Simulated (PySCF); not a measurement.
## Ge$_{2}$SiH$_{6}$: EPR calculation

System: Ge$_{2}$SiH$_{6}$, multiplicity 3.
Method: UKS BHandHLYP, IGLO-III on Si, def2-TZVP-core on Ge, pcH-1 on H, non-relativistic, mean-field spin-orbit, GIAO (PySCF 2.14.0).

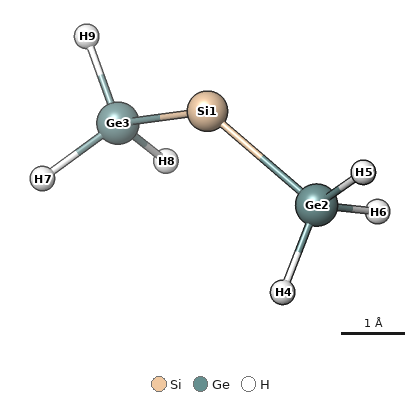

Figure 1. The structure as given in the input (ball-and-stick view, seen at a tilt; atoms are numbered from 1 in the order of the input). Sticks mark near contacts. Bond lengths as drawn: Ge–H 1.54 Å and Ge–Si 2.38 Å.

### Input
```
{"job": {"kind": "epr", "xc": "BHandHLYP"}, "charge": 0, "multiplicity": 3}
Si     0.050896     0.066818     1.139530
Ge    -2.072892     0.293926     0.099595
Ge     2.090053    -0.286031    -0.028810
H     -2.130047     1.557004    -0.784363
H     -3.141995     0.409148     1.200795
H     -2.385434    -0.936639    -0.776647
H      2.739748     1.046584    -0.452948
H      1.822872    -1.131979    -1.291351
H      3.070982    -1.041969     0.885578
```

The first line tells a small driver script what to run in PySCF; the rest is the geometry in Å.

Launch command:
```bash
OMP_NUM_THREADS=1 python <driver script> task.json out
```

### What the program printed
```
UKS, coarse grid
  cycle   1  E = -4446.92540942  |g| = 1.47e+00
  cycle   2  E = -4446.94693519  |g| = 7.19e-01
  cycle   3  E = -4446.99290052  |g| = 2.76e-01
  cycle   4  E = -4447.00210127  |g| = 1.31e-02
  cycle   5  E = -4447.00222017  |g| = 4.44e-03
  cycle   6  E = -4447.00224728  |g| = 1.51e-03
  cycle   7  E = -4447.00225203  |g| = 3.89e-04
UKS, final grid
  cycle   1  E = -4447.00223497  |g| = 1.92e-04
  cycle   2  E = -4447.00223504  |g| = 9.12e-05
  cycle   3  E = -4447.00223507  |g| = 5.57e-05
  cycle   4  E = -4447.00223507  |g| = 1.83e-05
E = -4447.00223507 Eh   <S^2> = 2.0067 (exact 2.0000)
g shifts (ppm)      1          2          3
  rmc          -130       -130       -130
  gc             31         25         24
  oz_so       -1718       1360       3115
  total       -1817       1255       3009
hyperfine (MHz)  atom isotope    a_iso     a_fc   dipolar eigenvalues
    0  29Si    -318.40    -319.88    -60.09    -25.31     85.40
    1  73Ge      -9.14      -9.22     -3.91      1.54      2.37
    2  73Ge      -9.10      -9.18     -3.98      1.62      2.36
    3    1H      39.61      39.60     -1.86     -0.90      2.76
    4    1H      -4.51      -4.51     -1.85     -1.63      3.49
    5    1H      39.06      39.05     -1.86     -0.91      2.77
    6    1H      32.89      32.88     -1.90     -0.99      2.88
    7    1H      40.53      40.52     -1.82     -0.88      2.70
    8    1H       0.78       0.78     -1.86     -1.53      3.40
zero-field splitting (cm-1)  D = -21.3994  E = -4.3486  (spin-spin 0.1628, spin-orbit -21.4807)
```

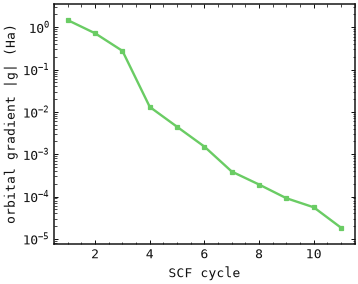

Figure 2. Convergence of the self-consistent field: orbital gradient |g| against the SCF cycle. All cycles printed in the log are drawn one after another.

### Key numbers

```csv
quantity,value
outcome,converged
total energy,−4447.002235 hartree
⟨S²⟩,2.007
isotropic g,2.0031
hardware,"1 CPU thread, shared host"
wall time,8.4 min
peak memory,0.98 GiB
```

Hardware: one thread of Arm Neoverse N1. The machine was shared with other jobs.
